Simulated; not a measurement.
Geometry relaxation, with input and output: NH$_{3}$

System: NH$_{3}$.
Method: MP2/pcseg-2, RHF.

The geometry comes from this level: PBE0-D4/def2-TZVP. Figures and captions count atoms from 1; the log counts them from 0 in places.

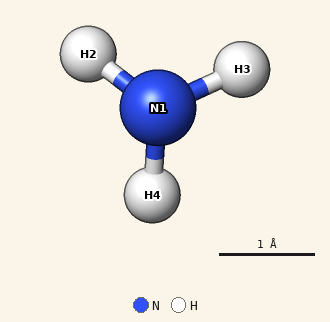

The starting structure (ball-and-stick view, seen on its broad side; atoms are numbered from 1 in the order of the input). Bond lengths as drawn: H–N 1.01 Å.

The input
```yaml
crystal:
  periodic: [false, false, false]
  atoms:
    - {symbol: "N", position_ang: [-0.069910, 0.249470, 0.110930]}
    - {symbol: H, position_ang: [0.490470, -0.301820, 0.749180]}
    - {symbol: H, position_ang: [-0.887480, -0.301940, -0.118910]}
    - {symbol: H, position_ang: [0.466920, 0.354280, -0.741200]}
basis:
  gaussian:
    orbitals: pcseg-2
    fitting:
      mean_field: def2-universal-jkfit
      correlation: cc-pVQZ-rifit.json
correlation:
  method: mp2
relax:
  f_tol: 0.002
```

Launch command:
```bash
dft run input.yaml --threads 1 --pin off --max-ram 3480MiB --events-out events.jsonl --progress --plain --runs-dir runs
```

The program's output
```
The last accepted step is kept in runs//last_step.txt (removed where the run ends without a failure and the disk answers)
Functional definition: HF
  name "HF"
  exchange = exact_x
  correlation = 0
these checks for a lower state are left out or cut short: cluster_reference
131 factors; integrals over basis functions are off by at most 9.2e-1 eV
297 factors; integrals over basis functions are off by at most 2.1e-1 eV
mean field evaluation 1: about -1527.8684 eV, gradient 3.1e1 eV
mean field evaluation 2: about -1529.2448 eV, gradient 1.7e1 eV
mean field evaluation 4: about -1529.7886 eV, gradient 2.6e-1 eV
mean field evaluation 8: about -1529.7890 eV, gradient 4.8e-7 eV
mean field -1529.78899283 eV, -56.2187085584 hartree, gradient 4.8e-7 eV, S^2 0.000000; 0 other end points of the search recorded, 0 dependent functions left out
1 core orbitals not correlated: weight in the atoms' cores, before any rotation towards them, 1.000 or more for the frozen orbitals, at most 0.000 for the correlated occupied ones
reference -1529.78899283 eV, -56.2187085584 hartree; 4, 4 occupied and 67, 67 virtual orbitals, 297 factors
second order -6.33850302 eV of doubles, -0.00000000 eV of singles
the calculation of the forces begins
relax step   1: F+E_penalty+E_count = -1536.12749585 eV  Δ(F+E_penalty+E_count) = +0.000e0 eV  max|allowed force component| = 1.379e-1 eV/Å  Δτ_max = 0.0000 Å  (36 SCF iters, accepted)
these checks for a lower state are left out or cut short: starts, cluster_reference, orbital_swaps, neighbouring_geometries, increment
131 factors; integrals over basis functions are off by at most 9.6e-1 eV
297 factors; integrals over basis functions are off by at most 2.1e-1 eV
mean field -1529.79361922 eV, -56.2188785748 hartree, gradient 1.6e-6 eV, S^2 0.000000; 0 other end points of the search recorded, 0 dependent functions left out
1 core orbitals not correlated: weight in the atoms' cores, before any rotation towards them, 1.000 or more for the frozen orbitals, at most 0.000 for the correlated occupied ones
reference -1529.79361922 eV, -56.2188785748 hartree; 4, 4 occupied and 67, 67 virtual orbitals, 297 factors
second order -6.33470967 eV of doubles, -0.00000000 eV of singles
the calculation of the forces begins
relax step   2: F+E_penalty+E_count = -1536.12832889 eV  Δ(F+E_penalty+E_count) = -8.330e-4 eV  max|allowed force component| = 4.064e-2 eV/Å  Δτ_max = 0.0031 Å  (29 SCF iters, accepted)
these checks for a lower state are left out or cut short: starts, cluster_reference, orbital_swaps, neighbouring_geometries, increment
131 factors; integrals over basis functions are off by at most 9.6e-1 eV
297 factors; integrals over basis functions are off by at most 2.1e-1 eV
mean field evaluation 16: about -1529.7948 eV, gradient 1.7e-5 eV
mean field -1529.79481398 eV, -56.2189224816 hartree, gradient 2.6e-6 eV, S^2 0.000000; 0 other end points of the search recorded, 0 dependent functions left out
1 core orbitals not correlated: weight in the atoms' cores, before any rotation towards them, 1.000 or more for the frozen orbitals, at most 0.000 for the correlated occupied ones
reference -1529.79481398 eV, -56.2189224816 hartree; 4, 4 occupied and 67, 67 virtual orbitals, 297 factors
second order -6.33355985 eV of doubles, -0.00000000 eV of singles
the calculation of the forces begins
relax step   3: F+E_penalty+E_count = -1536.12837383 eV  Δ(F+E_penalty+E_count) = -4.494e-5 eV  max|allowed force component| = 1.094e-2 eV/Å  Δτ_max = 0.0006 Å  (28 SCF iters, accepted)
these checks for a lower state are left out or cut short: starts, cluster_reference, orbital_swaps, neighbouring_geometries, increment
131 factors; integrals over basis functions are off by at most 9.6e-1 eV
297 factors; integrals over basis functions are off by at most 2.1e-1 eV
mean field -1529.79514604 eV, -56.2189346846 hartree, gradient 8.0e-6 eV, S^2 0.000000; 0 other end points of the search recorded, 0 dependent functions left out
1 core orbitals not correlated: weight in the atoms' cores, before any rotation towards them, 1.000 or more for the frozen orbitals, at most 0.000 for the correlated occupied ones
reference -1529.79514604 eV, -56.2189346846 hartree; 4, 4 occupied and 67, 67 virtual orbitals, 297 factors
second order -6.33323444 eV of doubles, -0.00000000 eV of singles
the calculation of the forces begins
relax step   4: F+E_penalty+E_count = -1536.12838048 eV  Δ(F+E_penalty+E_count) = -6.659e-6 eV  max|allowed force component| = 1.677e-4 eV/Å  Δτ_max = 0.0008 Å  (23 SCF iters, accepted)
these checks for a lower state are left out or cut short: cluster_reference
131 factors; integrals over basis functions are off by at most 9.6e-1 eV
297 factors; integrals over basis functions are off by at most 2.1e-1 eV
mean field evaluation 32: about -1529.7951 eV, gradient 4.7e-7 eV
```

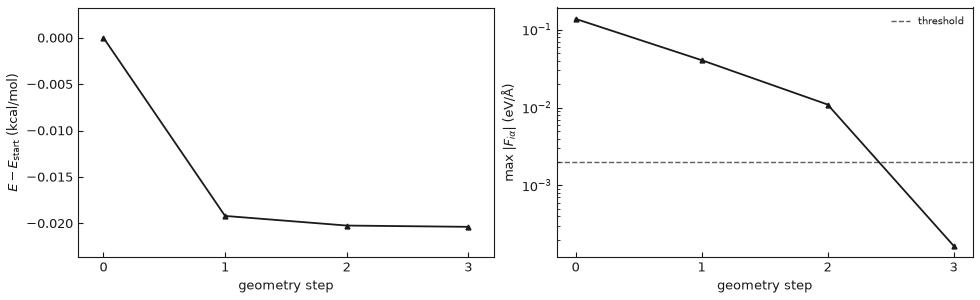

Progress of the relaxation, step by step (the first geometry is step 0 here and step 1 in the log). The atoms keep their places after the best rigid fit (all moves are under 0.005 Å). The energy falls by 0.02 kcal/mol in 3 geometry steps. Largest force component: 0.14 eV/Å at the start, 0.00017 eV/Å at the end.

```
mean field -1529.79514604 eV, -56.2189346846 hartree, gradient 8.0e-6 eV, S^2 0.000000; 1 other end points of the search recorded, 0 dependent functions left out
1 core orbitals not correlated: weight in the atoms' cores, before any rotation towards them, 1.000 or more for the frozen orbitals, at most 0.000 for the correlated occupied ones
reference -1529.79514604 eV, -56.2189346846 hartree; 4, 4 occupied and 67, 67 virtual orbitals, 297 factors
second order -6.33323444 eV of doubles, -0.00000000 eV of singles
the calculation of the forces begins
Total energy: -1536.12838048 eV, -56.4516767576 hartree
Atom 0 at    -0.069645     0.248538     0.110513 Å, force     0.000038    -0.000168    -0.000060 eV/Å
Atom 1 at     0.488710    -0.300733     0.746519 Å, force     0.000060     0.000025     0.000141 eV/Å
Atom 2 at    -0.884320    -0.300852    -0.118473 Å, force    -0.000153     0.000025     0.000007 eV/Å
Atom 3 at     0.465255     0.353038    -0.738559 Å, force     0.000055     0.000118    -0.000088 eV/Å
Dipole moment:     0.083954    -0.299608    -0.133221 e Å
Checks for a lower state left out: cluster_reference
```

Trajectory as extended XYZ (Å, eV, eV/Å), 4 frames, from step=1 to step=4
```
4
Properties=species:S:1:pos:R:3:forces:R:3 step=1 energy=-1536.12750
N    -0.0699    0.2495    0.1109    0.0367  -0.1305  -0.0579
H     0.4905   -0.3018    0.7492   -0.0893   0.0796  -0.1102
H    -0.8875   -0.3019   -0.1189    0.1379   0.0795   0.0329
H     0.4669    0.3543   -0.7412   -0.0852  -0.0285   0.1352
4
Properties=species:S:1:pos:R:3:forces:R:3 step=2 energy=-1536.12833
N    -0.0700    0.2497    0.1110    0.0114  -0.0406  -0.0181
H     0.4890   -0.3012    0.7466   -0.0194   0.0208  -0.0201
H    -0.8845   -0.3013   -0.1187    0.0265   0.0208   0.0088
H     0.4655    0.3528   -0.7389   -0.0185  -0.0010   0.0294
4
Properties=species:S:1:pos:R:3:forces:R:3 step=3 energy=-1536.12837
N    -0.0698    0.2492    0.1108    0.0031  -0.0109  -0.0049
H     0.4886   -0.3009    0.7462   -0.0011   0.0037   0.0015
H    -0.8840   -0.3010   -0.1186   -0.0009   0.0037   0.0016
H     0.4652    0.3527   -0.7384   -0.0011   0.0036   0.0017
4
Properties=species:S:1:pos:R:3:forces:R:3 step=4 energy=-1536.12838
N    -0.0696    0.2485    0.1105    0.0000  -0.0002  -0.0001
H     0.4887   -0.3007    0.7465    0.0001   0.0000   0.0001
H    -0.8843   -0.3009   -0.1185   -0.0002   0.0000   0.0000
H     0.4653    0.3530   -0.7386    0.0001   0.0001  -0.0001
```

Results in brief

| quantity | value |
| --- | --- |
| outcome | converged |
| total energy | −56.451677 hartree |
| SCF energy | −56.218935 hartree |
| MP2 energy | −56.451677 hartree |
| correlation energy | −0.232742 hartree |
| basis functions | 72 |
| largest force | 0.000 eV/Å |
| SCF solution under orbital rotations | stable |
| hardware | 1 thread of Arm Neoverse V1, 24 GiB of memory available, shared host |
| wall time | 1.2 s |
| peak memory | 0.094 GiB |
